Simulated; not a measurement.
## Nudged elastic band of SiH2F2

The run: nudged elastic band of SiH2F2. Method and program: RKS PBE0-D4/def2-SVP.

One setting was made poor on purpose. It belongs to a series of runs on one base structure; here: band between the two ends. Figures and captions count atoms from 1; the log counts them from 0 in places.

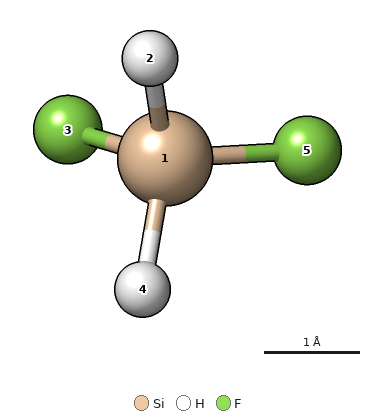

The structure as given in the input (ball-and-stick view, seen at a tilt; atoms are numbered from 1 in the order of the input).

## Input
```yaml
crystal:
  periodic: [false, false, false]
  atoms:
    - { symbol: Si, position_ang: [0.210261, 0.021534, 0.201472] }
    - { symbol: H, position_ang: [0.18572, -0.042616, 1.680722] }
    - { symbol: F, position_ang: [1.745562, 0.00193, -0.288306] }
    - { symbol: H, position_ang: [-0.454238, 1.212557, -0.375399] }
    - { symbol: F, position_ang: [-0.505403, -1.299407, -0.382089] }
basis:
  gaussian: { orbitals: def2-SVP }
hamiltonian:
  xc: pbe0
  dispersion: d4
neb:
  order_check: false
  images: 9
  f_tol: 0.2
  max_iterations: 60
  final_atoms:
    - { symbol: Si, position_ang: [-0.78695746, 0.20458615, 0.1793845] }
    - { symbol: H, position_ang: [1.48569139, -0.31374046, 1.51805697] }
    - { symbol: F, position_ang: [1.42189615, 0.12532343, 0.70187741] }
    - { symbol: H, position_ang: [-0.32638301, 1.11711336, -0.97113716] }
    - { symbol: F, position_ang: [-0.61234508, -1.23928447, -0.59178172] }
  initial_path:
    images:
      - { positions_ang: [[0.210261, 0.021534, 0.201472], [0.18572, -0.042616, 1.680722], [1.745562, 0.00193, -0.288306], [-0.454238, 1.212557, -0.375399], [-0.505403, -1.299407, -0.382089]] }
      - { positions_ang: [[0.1682217, 0.01732671, 0.16117226], [0.32560339, -0.03457027, 1.62543296], [1.74306139, 0.00111742, -0.14097005], [-0.50061395, 1.20871439, -0.39728374], [-0.55437053, -1.29859025, -0.41195143]] }
      - { positions_ang: [[0.1261824, 0.01311943, 0.12087251], [0.46548678, -0.02652455, 1.57014393], [1.74056078, 0.00030485, 0.00636589], [-0.5469899, 1.20487178, -0.41916848], [-0.60333806, -1.29777351, -0.44181385]] }
      - { positions_ang: [[0.0841431, 0.00891214, 0.08057277], [0.60537016, -0.01847882, 1.51485489], [1.73806017, -0.00050773, 0.15370184], [-0.59336585, 1.20102917, -0.44105322], [-0.65230559, -1.29695676, -0.47167628]] }
      - { positions_ang: [[0.0421038, 0.00470486, 0.04027303], [0.74525355, -0.0104331, 1.45956586], [1.73555955, -0.0013203, 0.30103779], [-0.63974179, 1.19718655, -0.46293796], [-0.70127312, -1.29614001, -0.50153871]] }
      - { positions_ang: [[6.45e-05, 0.00049757, -2.672e-05], [0.88513694, -0.00238737, 1.40427682], [1.73305894, -0.00213288, 0.44837373], [-0.68611774, 1.19334394, -0.4848227], [-0.75024064, -1.29532327, -0.53140113]] }
      - { positions_ang: [[-0.15733989, 0.04131529, 0.03585553], [1.00524783, -0.06465799, 1.42703285], [1.67082638, 0.02335839, 0.49907447], [-0.61417079, 1.17809783, -0.58208559], [-0.72266153, -1.28411551, -0.54347725]] }
      - { positions_ang: [[-0.31474428, 0.082133, 0.07173777], [1.12535872, -0.12692861, 1.44978888], [1.60859383, 0.04884965, 0.5497752], [-0.54222385, 1.16285171, -0.67934849], [-0.69508242, -1.27290775, -0.55555336]] }
      - { positions_ang: [[-0.47214867, 0.12295072, 0.10762001], [1.24546961, -0.18919922, 1.47254491], [1.54636127, 0.07434091, 0.60047594], [-0.4702769, 1.14760559, -0.77661138], [-0.6675033, -1.26169999, -0.56762948]] }
      - { positions_ang: [[-0.62955307, 0.16376843, 0.14350225], [1.3655805, -0.25146984, 1.49530094], [1.48412871, 0.09983217, 0.65117667], [-0.39832995, 1.13235948, -0.87387427], [-0.63992419, -1.25049223, -0.5797056]] }
      - { positions_ang: [[-0.78695746, 0.20458615, 0.1793845], [1.48569139, -0.31374046, 1.51805697], [1.42189615, 0.12532343, 0.70187741], [-0.32638301, 1.11711336, -0.97113716], [-0.61234508, -1.23928447, -0.59178172]] }
```

Machine: 1 thread of Arm Neoverse V2, 24 GiB of memory available, shared host.

Run as:
```bash
dft run input.yaml --threads 1 --pin off --max-ram 2048MiB --backend cpu --events-out ev --progress --plain --runs-dir out
```

## What the program printed
```
Engine: dft, aarch64-unknown-linux-gnu
Functional definition: PBE0
  parameter a = 0.25
  parameter kappa = 0.804
  parameter beta = 0.06672455060314922
  exchange = (1 - a)*pbe_x(kappa = kappa, mu = beta*pi^2/3) + a*exact_x
  correlation = pbe_c(beta = beta)
553 factors; integrals over basis functions are off by at most 4.0e-4 eV
mean field evaluation 1: about -13329.4302 eV, gradient 3.7e1 eV
mean field evaluation 2: about -13327.0541 eV, gradient 5.5e1 eV
mean field evaluation 4: about -13331.4692 eV, gradient 1.8e-1 eV
mean field evaluation 8: about -13331.4726 eV, gradient 2.9e-3 eV
mean field -13331.47257043 eV, -489.9225805666 hartree, gradient 5.8e-5 eV, S^2 0.000000; 0 other end points of the search recorded, 0 dependent functions left out
the calculation of the forces begins
reference -13331.47258868 eV, -489.9225812373 hartree; 17, 17 occupied and 39, 39 virtual orbitals, 553 factors
555 factors; integrals over basis functions are off by at most 9.5e-4 eV
mean field evaluation 16: about -13328.2395 eV, gradient 2.0e0 eV
mean field -13328.25076245 eV, -489.8041813072 hartree, gradient 9.0e-6 eV, S^2 0.000000; 0 other end points of the search recorded, 0 dependent functions left out
[... from here on the field's lines of each further geometry are left out, up to the last ...]
NEB iter   1: max|band force component| = 7.176e0 eV/Å  barrier→ = 4.8896 eV  barrier← = 1.6690 eV  Δτ_max = 0.1914 Å  (250 SCF iters)
NEB iter   2: max|band force component| = 2.558e0 eV/Å  barrier→ = 3.7384 eV  barrier← = 0.5177 eV  Δτ_max = 0.1917 Å  (251 SCF iters)
NEB iter   3: max|band force component| = 1.661e0 eV/Å  barrier→ = 3.7773 eV  barrier← = 0.5567 eV  Δτ_max = 0.1491 Å  (244 SCF iters)
NEB iter   4: max|band force component| = 4.938e0 eV/Å  barrier→ = 3.6554 eV  barrier← = 0.4348 eV  Δτ_max = 0.0721 Å  (237 SCF iters)
NEB iter   5: max|band force component| = 8.363e-1 eV/Å  barrier→ = 3.6265 eV  barrier← = 0.4058 eV  Δτ_max = 0.0544 Å  (230 SCF iters)
NEB iter   6: max|band force component| = 8.091e-1 eV/Å  barrier→ = 3.6177 eV  barrier← = 0.3970 eV  CI = image 6  Δτ_max = 0.1024 Å  (227 SCF iters)
NEB iter   7: max|band force component| = 4.127e-1 eV/Å  barrier→ = 3.6907 eV  barrier← = 0.4700 eV  CI = image 6  Δτ_max = 0.0345 Å  (238 SCF iters)
the calculation of the forces begins
reference -13328.24323363 eV, -489.8039046280 hartree; 17, 17 occupied and 39, 39 virtual orbitals, 555 factors
555 factors; integrals over basis functions are off by at most 1.1e-3 eV
mean field evaluation 672: about -13325.6790 eV, gradient 3.6e1 eV
mean field -13327.78946056 eV, -489.7872287755 hartree, gradient 8.7e-5 eV, S^2 0.000000; 1 other end points of the search recorded, 0 dependent functions left out
the calculation of the forces begins
reference -13327.78947966 eV, -489.7872294772 hartree; 17, 17 occupied and 39, 39 virtual orbitals, 555 factors
NEB iter   8: max|band force component| = 1.103e-1 eV/Å  barrier→ = 3.6825 eV  barrier← = 0.4618 eV  CI = image 6  Δτ_max = 0.0000 Å  (439 SCF iters)
```

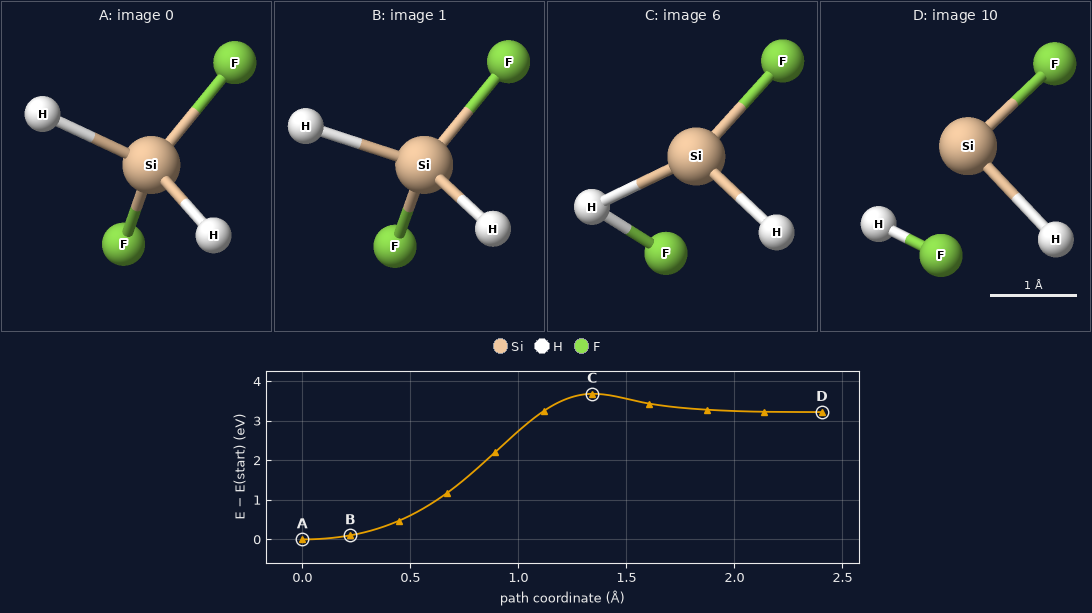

Images of the last band (counted from 0; ball-and-stick, seen at a tilt) above the energy along the path; the line is a cubic interpolation that uses the forces. The highest image is number 6, 3.682 eV above the start and 0.462 eV above the end (the climbing image); the end lies 3.221 eV above the start. The path is 2.41 Å long. The band converged in 8 iterations.

```
Total energy: -13327.83719592 eV, -489.7889830174 hartree
Atom 0 at    -0.302296     0.028335     0.312875 Å, force     0.046468     0.076547     0.068697 eV/Å
Atom 1 at     0.983013    -0.048369     1.368125 Å, force    -0.060722    -0.019938     0.012357 eV/Å
Atom 2 at     1.629751     0.014525     0.409325 Å, force     0.028554     0.015473    -0.039471 eV/Å
Atom 3 at    -0.527160     1.171602    -0.642632 Å, force     0.001086    -0.004216    -0.002649 eV/Å
Atom 4 at    -0.601406    -1.272094    -0.611292 Å, force    -0.015387    -0.067866    -0.038935 eV/Å
Dipole moment:    -0.081218     0.218783     0.207645 e Å
this run last wrote the band of iteration 8 to [file]
```

## The last band as extended XYZ (Å, eV, eV/Å)
```
5
Properties=species:S:1:pos:R:3:forces:R:3 image=0 energy=-13331.51967
Si    0.2103    0.0215    0.2015   -0.0001  -0.0028  -0.0011
H     0.1857   -0.0426    1.6807    0.0004  -0.0003  -0.0055
F     1.7456    0.0019   -0.2883   -0.0057   0.0008   0.0021
H    -0.4542    1.2126   -0.3754    0.0026  -0.0046   0.0013
F    -0.5054   -1.2994   -0.3821    0.0028   0.0070   0.0032
5
Properties=species:S:1:pos:R:3:forces:R:3 image=1 energy=-13331.41596
Si    0.1788    0.0243    0.2057    0.2548   0.0063  -0.0382
H     0.3243   -0.0541    1.6754   -0.6542   0.0167   0.1165
F     1.7437    0.0110   -0.1712    0.1237  -0.0211  -0.5532
H    -0.5025    1.1744   -0.4441    0.1145   0.0577   0.2649
F    -0.5625   -1.2616   -0.4294    0.1612  -0.0595   0.2100
5
Properties=species:S:1:pos:R:3:forces:R:3 image=2 energy=-13331.05131
Si    0.1228    0.0236    0.2151    0.8536   0.0180  -0.2045
H     0.4760   -0.0588    1.6486   -1.5061  -0.0143   0.5307
F     1.7149    0.0186   -0.0522    0.3535  -0.0089  -1.2612
H    -0.5328    1.1611   -0.4998    0.0976  -0.0039   0.5005
F    -0.5989   -1.2505   -0.4752    0.2014   0.0091   0.4345
5
Properties=species:S:1:pos:R:3:forces:R:3 image=3 energy=-13330.34959
Si    0.0454    0.0216    0.2359    1.8701   0.0245  -0.5465
H     0.6257   -0.0601    1.5959   -2.3347  -0.0750   1.2906
F     1.6779    0.0247    0.0620    0.3633   0.0413  -2.0046
H    -0.5498    1.1616   -0.5409   -0.0208  -0.0821   0.6645
F    -0.6173   -1.2537   -0.5164    0.1221   0.0914   0.5961
5
Properties=species:S:1:pos:R:3:forces:R:3 image=4 energy=-13329.31361
Si   -0.0552    0.0200    0.2677    2.7321   0.0343  -0.7293
H     0.7617   -0.0603    1.5206   -2.6951  -0.1315   1.9036
F     1.6518    0.0289    0.1715    0.1357   0.1065  -2.4237
H    -0.5571    1.1663   -0.5703   -0.1504  -0.0955   0.6629
F    -0.6194   -1.2609   -0.5531   -0.0223   0.0862   0.5864
5
Properties=species:S:1:pos:R:3:forces:R:3 image=5 energy=-13328.27538
Si   -0.1742    0.0189    0.2992    2.0990   0.0558  -0.3693
H     0.8824   -0.0592    1.4370   -1.9611  -0.1203   1.3838
F     1.6413    0.0320    0.2804    0.0799   0.1103  -1.7610
H    -0.5586    1.1701   -0.5926   -0.1411  -0.0548   0.4076
F    -0.6090   -1.2678   -0.5876   -0.0767   0.0090   0.3389
5
Properties=species:S:1:pos:R:3:forces:R:3 image=6 energy=-13327.83718
Si   -0.3023    0.0283    0.3129    0.0465   0.0765   0.0687
H     0.9830   -0.0484    1.3681   -0.0607  -0.0199   0.0124
F     1.6298    0.0145    0.4093    0.0286   0.0155  -0.0395
H    -0.5272    1.1716   -0.6426    0.0011  -0.0042  -0.0026
F    -0.6014   -1.2721   -0.6113   -0.0154  -0.0679  -0.0389
5
Properties=species:S:1:pos:R:3:forces:R:3 image=7 energy=-13328.08607
Si   -0.4812    0.0476    0.3093   -0.6823   0.0382   0.0239
H     1.1213   -0.0477    1.3654    0.5991  -0.0383  -0.0020
F     1.6199    0.0012    0.5282    0.0361   0.0216   0.2761
H    -0.4778    1.1636   -0.7221    0.0432  -0.0173  -0.1619
F    -0.6003   -1.2707   -0.6443    0.0038  -0.0042  -0.1360
5
Properties=species:S:1:pos:R:3:forces:R:3 image=8 energy=-13328.23925
Si   -0.6226    0.0885    0.2684   -0.1902   0.0256  -0.0213
H     1.2784   -0.0786    1.4720    0.2271  -0.0372   0.1025
F     1.5711   -0.0114    0.5843   -0.0273   0.0296   0.0417
H    -0.4136    1.1483   -0.8174    0.0055  -0.0162  -0.0665
F    -0.6314   -1.2528   -0.6709   -0.0151  -0.0018  -0.0564
5
Properties=species:S:1:pos:R:3:forces:R:3 image=9 energy=-13328.29149
Si   -0.7299    0.1353    0.2159   -0.0379   0.0130  -0.0070
H     1.4438   -0.1489    1.5516    0.0573  -0.0225   0.0198
F     1.4809    0.0181    0.6379   -0.0186   0.0188   0.0151
H    -0.3590    1.1316   -0.8945    0.0021  -0.0011  -0.0188
F    -0.6540   -1.2421   -0.6746   -0.0027  -0.0083  -0.0091
5
Properties=species:S:1:pos:R:3:forces:R:3 image=10 energy=-13328.29901
Si   -0.7870    0.2046    0.1794    0.0086  -0.0322  -0.0132
H     1.4857   -0.3137    1.5181    0.0044   0.0001  -0.0167
F     1.4219    0.1253    0.7019   -0.0058   0.0036   0.0207
H    -0.3264    1.1171   -0.9711    0.0018  -0.0013  -0.0055
F    -0.6123   -1.2393   -0.5918   -0.0091   0.0296   0.0148
```

## Key numbers

- outcome: converged
- highest image above the start: 3.683 eV
- highest image above the end: 0.462 eV
- wall time: 79 s
- peak memory: 0.1 GiB

A deliberately poor setting: loose force. Whether the highest image is a saddle point, and of what order, was not checked.
